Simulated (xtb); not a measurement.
# CH4ClGaS: geometry relaxation (part 1 of 3)

CH4ClGaS, SMILES C[S][GaH][Cl], computed with GFN2-xTB (xtb 6.7.1).

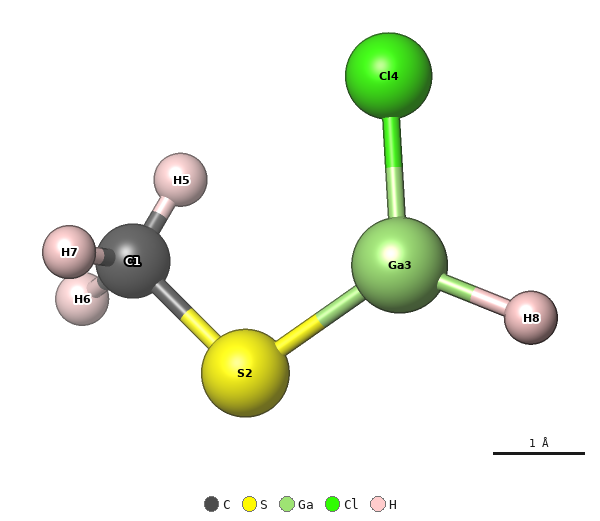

*The starting structure (ball-and-stick view, seen at a tilt; atoms are numbered from 1 in the order of the input). Sticks mark near contacts.*

Bond lengths as drawn: Cl–Ga 2.12 Å, C–H 1.07 to 1.16 Å, C–S 1.82 Å, Ga–H 1.66 Å and Ga–S 2.14 Å.

### The input (coord)
```
$coord
     -0.417799548894      2.562600905821     -0.711141735219  c
      1.400986257014      1.052161711669      1.799453907652  s
      0.788280355626     -2.896817868223      1.122100475542  ga
     -1.731234794553     -3.949565394990     -1.810395421914  cl
     -1.829802909214      1.224977165766     -1.342404747150  h
     -1.411530928789      4.300411947288      0.167127378462  h
      0.869595270769      3.231337186804     -2.122691561270  h
      2.055266133143     -5.245123831511      2.783131944565  h
$end
```

Hardware: 1 thread of Intel Xeon @ 2.70GHz, 189 GiB of memory available, shared host.

Run as:
```bash
xtb coord --ohess crude > coord.out 2> xtb.err
```

### What the program printed
```
* xtb version 6.7.1
   ID    Z sym.   atoms
    1    6 c      1
    2   16 s      2
    3   31 ga     3
    4   17 cl     4
    5    1 h      5-8

           -------------------------------------------------
          |                Calculation Setup                |
           -------------------------------------------------

          program call               : xtb coord --ohess crude
          coordinate file            : coord
          omp threads                :                     1

           -------------------------------------------------
          |                 G F N 2 - x T B                 |
           -------------------------------------------------

      * Hamiltonian:
        H0-scaling (s, p, d)           1.850000    2.230000    2.230000
        zeta-weighting                 0.500000
      * Dispersion:
        s8                             2.700000
        a1                             0.520000
        a2                             5.000000
        s9                             5.000000
      * Repulsion:
        kExp                           1.500000    1.000000
        rExp                           1.000000
      * Coulomb:
        alpha                          2.000000
        third order                    shell-resolved
        anisotropic                    true
        a3                             3.000000
        a5                             4.000000
        cn-shift                       1.200000
        cn-exp                         4.000000
        max-rad                        5.000000

          ...................................................
          :                      SETUP                      :
          :.................................................:
          :  # basis functions                  38          :
          :  # atomic orbitals                  35          :
          :  # shells                           15          :
          :  # electrons                        24          :
          :  max. iterations                   250          :
          :  Hamiltonian                  GFN2-xTB          :
          :  restarted?                      false          :
          :  GBSA solvation                  false          :
          :  PC potential                    false          :
          :  electronic temp.          300.0000000     K    :
          :  accuracy                    1.0000000          :
          :  -> integral cutoff          0.2500000E+02      :
          :  -> integral neglect         0.1000000E-07      :
          :  -> SCF convergence          0.1000000E-05 Eh   :
          :  -> wf. convergence          0.1000000E-03 e    :
          :  Broyden damping             0.4000000          :
          :  net charge                          0          :
          :  unpaired electrons                  0          :
          ...................................................

 iter      E             dE          RMSdq      gap      omega  full diag
   1    -13.2693647 -0.132694E+02  0.124E+01    3.81       0.0  T
   2    -13.3119560 -0.425914E-01  0.698E+00    3.68       1.0  T
   3    -13.3115162  0.439834E-03  0.241E+00    3.55       1.0  T
   4    -13.3144268 -0.291055E-02  0.745E-01    3.59       1.0  T
   5    -13.3144832 -0.564182E-04  0.566E-01    3.57       1.0  T
   6    -13.3145547 -0.715278E-04  0.169E-01    3.59       1.0  T
   7    -13.3145689 -0.141655E-04  0.593E-02    3.59       1.0  T
   8    -13.3145747 -0.587104E-05  0.331E-02    3.59       1.1  T
   9    -13.3145772 -0.246571E-05  0.139E-02    3.59       2.5  T
  10    -13.3145775 -0.275249E-06  0.284E-03    3.58      12.5  T
  11    -13.3145775 -0.275468E-08  0.773E-04    3.58      45.8  T
  12    -13.3145775 -0.676458E-09  0.482E-04    3.58      73.3  T

   *** convergence criteria satisfied after 12 iterations ***

         #    Occupation            Energy/Eh            Energy/eV
      -------------------------------------------------------------
         1        2.0000           -1.0694690             -29.1017
       ...           ...                  ...                  ...
         6        2.0000           -0.5099640             -13.8768
         7        2.0000           -0.4920165             -13.3885
         8        2.0000           -0.4542049             -12.3595
         9        2.0000           -0.4527877             -12.3210
        10        2.0000           -0.4485601             -12.2059
        11        2.0000           -0.4230355             -11.5114
        12        2.0000           -0.3980126             -10.8305 (HOMO)
        13                         -0.2662854              -7.2460 (LUMO)
        14                         -0.2147111              -5.8426
        15                         -0.1784456              -4.8558
        16                         -0.0756775              -2.0593
        17                         -0.0398691              -1.0849
       ...                                ...                  ...
        35                          1.5425523              41.9750
      -------------------------------------------------------------
                  HL-Gap            0.1317273 Eh            3.5845 eV
             Fermi-level           -0.3321490 Eh           -9.0382 eV

 SCC (total)                   0 d,  0 h,  0 min,  0.013 sec
 SCC setup                      ...        0 min,  0.000 sec (  1.399%)
 Dispersion                     ...        0 min,  0.000 sec (  0.484%)
 classical contributions        ...        0 min,  0.000 sec (  0.147%)
 integral evaluation            ...        0 min,  0.002 sec ( 16.013%)
 iterations                     ...        0 min,  0.007 sec ( 51.729%)
 molecular gradient             ...        0 min,  0.003 sec ( 27.667%)
 printout                       ...        0 min,  0.000 sec (  2.423%)

         :::::::::::::::::::::::::::::::::::::::::::::::::::::
         ::                     SUMMARY                     ::
         :::::::::::::::::::::::::::::::::::::::::::::::::::::
         :: total energy             -13.246977008494 Eh    ::
         :: gradient norm              0.072029203459 Eh/a0 ::
         :: HOMO-LUMO gap              3.584481169807 eV    ::
         ::.................................................::
         :: SCC energy               -13.314574243170 Eh    ::
         :: -> isotropic ES            0.017495185473 Eh    ::
         :: -> anisotropic ES         -0.000873808768 Eh    ::
         :: -> anisotropic XC          0.005484948344 Eh    ::
         :: -> dispersion             -0.005549899074 Eh    ::
         :: repulsion energy           0.067597234677 Eh    ::
         :: add. restraining           0.000000000000 Eh    ::
         :: total charge               0.000000000000 e     ::
         :::::::::::::::::::::::::::::::::::::::::::::::::::::

      -----------------------------------------------------------
     |                   =====================                   |
     |                        A N C O P T                        |
     |                   =====================                   |
     |               Approximate Normal Coordinate               |
     |                Rational Function Optimizer                |
      -----------------------------------------------------------
      -----------------------------------------------------------
     |                   =====================                   |
     |                        A N C O P T                        |
     |                   =====================                   |
     |               Approximate Normal Coordinate               |
     |                Rational Function Optimizer                |
      -----------------------------------------------------------

          ...................................................
          :                      SETUP                      :
          :.................................................:
          :   optimization level             crude          :
          :   max. optcycles                   200          :
          :   ANC micro-cycles                  20          :
          :   degrees of freedom                18          :
          :.................................................:
          :   RF solver                   davidson          :
          :   write xtbopt.log                true          :
          :   linear?                        false          :
          :   energy convergence         0.5000000E-03 Eh   :
          :   grad. convergence          0.1000000E-01 Eh/α :
          :   maxmium RF displ.          1.0000000          :
          :   Hlow (freq-cutoff)         0.1000000E-01      :
          :   Hmax (freq-cutoff)         5.0000000          :
          :   S6 in model hess.         20.0000000          :
          ...................................................

generating ANC from exact Hessian ...
Using Lindh-Hessian (1995)
 Shifting diagonal of input Hessian by    1.0420587095376160E-002
 Lowest  eigenvalues of input Hessian
    0.010000    0.000000    0.000000    0.000000    0.000000    0.000000
    0.000000    0.011418    0.012227    0.012561    0.013895    0.015489
    0.048424    0.069936    0.103675    0.110483    0.125877    0.142497
 Highest eigenvalues
    0.275180    0.284677    0.398603    0.911715    1.016376    1.173411

........................................................................
.............................. CYCLE    1 ..............................
........................................................................

 iter      E             dE          RMSdq      gap      omega  full diag
   1    -13.3145775 -0.133146E+02  0.292E-04    3.58       0.0  T
   2    -13.3145775 -0.106352E-09  0.241E-04    3.58     146.6  T
   3    -13.3145775 -0.629523E-10  0.215E-04    3.58     164.6  T
     SCC iter.                  ...        0 min,  0.002 sec
     gradient                   ...        0 min,  0.003 sec
 * total energy  :   -13.2469770 Eh     change       -0.6293934E-09 Eh
   gradient norm :     0.0720243 Eh/α   predicted     0.0000000E+00 (-100.00%)
   displ. norm   :     0.2405493 α      lambda       -0.1240792E-01
   maximum displ.:     0.1133425 α      in ANC's #13, #14, #5, ...

........................................................................
.............................. CYCLE    2 ..............................
........................................................................

 iter      E             dE          RMSdq      gap      omega  full diag
   1    -13.3200431 -0.133200E+02  0.126E+00    3.38       0.0  T
   2    -13.3204913 -0.448192E-03  0.657E-01    3.27       1.0  T
   3    -13.3205086 -0.173290E-04  0.326E-01    3.26       1.0  T
   4    -13.3205164 -0.775212E-05  0.916E-02    3.24       1.0  T
   5    -13.3205177 -0.137087E-05  0.720E-02    3.25       1.0  T
   6    -13.3205195 -0.170988E-05  0.170E-02    3.25       2.1  T
   7    -13.3205199 -0.470477E-06  0.800E-03    3.25       4.4  T
   8    -13.3205201 -0.130143E-06  0.370E-03    3.25       9.5  T
   9    -13.3205201 -0.167888E-07  0.117E-03    3.25      30.3  T
  10    -13.3205201 -0.687482E-09  0.417E-04    3.25      84.9  T
  11    -13.3205201 -0.110321E-09  0.246E-04    3.25     143.8  T
     SCC iter.                  ...        0 min,  0.005 sec
     gradient                   ...        0 min,  0.003 sec
 * total energy  :   -13.2534836 Eh     change       -0.6506570E-02 Eh
   gradient norm :     0.0230662 Eh/α   predicted    -0.6562950E-02 (   0.87%)
   displ. norm   :     0.1131821 α      lambda       -0.1313102E-02
   maximum displ.:     0.0624024 α      in ANC's #3, #11, #7, ...

........................................................................
.............................. CYCLE    3 ..............................
........................................................................

 iter      E             dE          RMSdq      gap      omega  full diag
   1    -13.3243482 -0.133243E+02  0.462E-01    3.40       0.0  T
   2    -13.3243757 -0.274072E-04  0.334E-01    3.38       1.0  T
   3    -13.3243713  0.430935E-05  0.627E-02    3.40       1.0  T
   4    -13.3243783 -0.692853E-05  0.197E-02    3.39       1.8  T
   5    -13.3243784 -0.110193E-06  0.840E-03    3.39       4.2  T
   6    -13.3243784 -0.560633E-07  0.516E-03    3.39       6.9  T
   7    -13.3243785 -0.274432E-07  0.418E-03    3.39       8.5  T
   8    -13.3243785 -0.430279E-07  0.178E-03    3.39      19.9  T
   9    -13.3243785 -0.826603E-08  0.395E-04    3.39      89.6  T
  10    -13.3243785 -0.832241E-10  0.129E-04    3.39     273.8  T
     SCC iter.                  ...        0 min,  0.005 sec
     gradient                   ...        0 min,  0.003 sec
 * total energy  :   -13.2541774 Eh     change       -0.6938564E-03 Eh
   gradient norm :     0.0042219 Eh/α   predicted    -0.6649623E-03 (  -4.16%)
   displ. norm   :     0.0662950 α      lambda       -0.1205439E-03
   maximum displ.:     0.0498325 α      in ANC's #5, #3, #12, ...

........................................................................
.............................. CYCLE    4 ..............................
........................................................................

 iter      E             dE          RMSdq      gap      omega  full diag
   1    -13.3242789 -0.133243E+02  0.313E-01    3.42       0.0  T
   2    -13.3242808 -0.184942E-05  0.197E-01    3.42       1.0  T
   3    -13.3242809 -0.156378E-06  0.162E-02    3.42       2.2  T
   4    -13.3242811 -0.138046E-06  0.619E-03    3.42       5.7  T
   5    -13.3242811 -0.284311E-07  0.363E-03    3.42       9.7  T
   6    -13.3242811 -0.185474E-07  0.270E-03    3.42      13.1  T
   7    -13.3242811 -0.140485E-07  0.213E-03    3.42      16.6  T
   8    -13.3242811 -0.107957E-07  0.970E-04    3.42      36.4  T
   9    -13.3242811 -0.133512E-08  0.212E-04    3.42     166.4  T
     SCC iter.                  ...        0 min,  0.004 sec
     gradient                   ...        0 min,  0.003 sec
 * total energy  :   -13.2542441 Eh     change       -0.6662007E-04 Eh
   gradient norm :     0.0009682 Eh/α   predicted    -0.6053887E-04 (  -9.13%)
   displ. norm   :     0.0308281 α      lambda       -0.7394757E-05
   maximum displ.:     0.0203197 α      in ANC's #3, #1, #6, ...

   *** GEOMETRY OPTIMIZATION CONVERGED AFTER 4 ITERATIONS ***

------------------------------------------------------------------------
 total energy gain   :        -0.0072670 Eh       -4.5601 kcal/mol
 total RMSD          :         0.1117336 a0        0.0591 Å
 total power (kW/mol):        -4.7699072 (step) -489.0231 (real)
------------------------------------------------------------------------

 ANCopt (total)                0 d,  0 h,  0 min,  0.039 sec
 optimizer setup                ...        0 min,  0.000 sec (  0.396%)
 model hessian                  ...        0 min,  0.000 sec (  0.774%)
 ANC generation                 ...        0 min,  0.000 sec (  0.394%)
 coordinate transformation      ...        0 min,  0.000 sec (  0.112%)
 single point calculation       ...        0 min,  0.037 sec ( 95.460%)
 optimization log               ...        0 min,  0.000 sec (  0.906%)
 hessian update                 ...        0 min,  0.000 sec (  0.171%)
 rational function              ...        0 min,  0.000 sec (  1.081%)

================
 final structure:
================
$coord
       -0.41763459032196        2.60150802141843       -0.64743100122210      c
        1.47907562966722        1.10689870198752        1.84873084290561      s
        0.72178748538160       -2.98562932342943        1.08676018635703      ga
       -1.75214206270553       -4.09112713653083       -1.80154827577296      cl
       -1.82432763447543        1.28836796264283       -1.38382270146627      h
       -1.34575294287142        4.22084841472781        0.19762148508798      h
        0.83946522818621        3.21779316306160       -2.14820078030448      h
        2.02328872224133       -5.07867798125394        2.73307048508318      h
$end

 Bond Distances (Angstroems)
 ---------------------------
C1-S2=1.8379         C1-H5=1.0903         C1-H6=1.0842         C1-H7=1.0861         S2-C1=1.8379         S2-Ga3=2.2390
Ga3-S2=2.2390        Ga3-Cl4=2.0958       Ga3-H8=1.5685        Cl4-Ga3=2.0958       H5-C1=1.0903         H6-C1=1.0842
H7-C1=1.0861         H8-Ga3=1.5685
 C  H  Rav=1.0869 sigma=0.0026  Rmin=1.0842  Rmax=1.0903     3
 S  C  Rav=1.8379 sigma=0.0000  Rmin=1.8379  Rmax=1.8379     1
 Ga H  Rav=1.5685 sigma=0.0000  Rmin=1.5685  Rmax=1.5685     1
 Ga S  Rav=2.2390 sigma=0.0000  Rmin=2.2390  Rmax=2.2390     1
 Ga Cl Rav=2.0958 sigma=0.0000  Rmin=2.0958  Rmax=2.0958     1

 selected bond angles (degree)
 --------------------
H5-C1-S2=110.82                H6-C1-S2=106.92                H6-C1-H5=109.99                H7-C1-S2=108.68
H7-C1-H5=110.38                H7-C1-H6=109.98                Ga3-S2-C1=100.90               Cl4-Ga3-S2=120.87
H8-Ga3-S2=120.29               H8-Ga3-Cl4=118.83

 selected dihedral angles (degree)
```

The xtb run behind this (8 atoms in its input) took 0.58 s on one thread of Intel Xeon at 2.7 GHz. The machine was shared, so the time is rough.
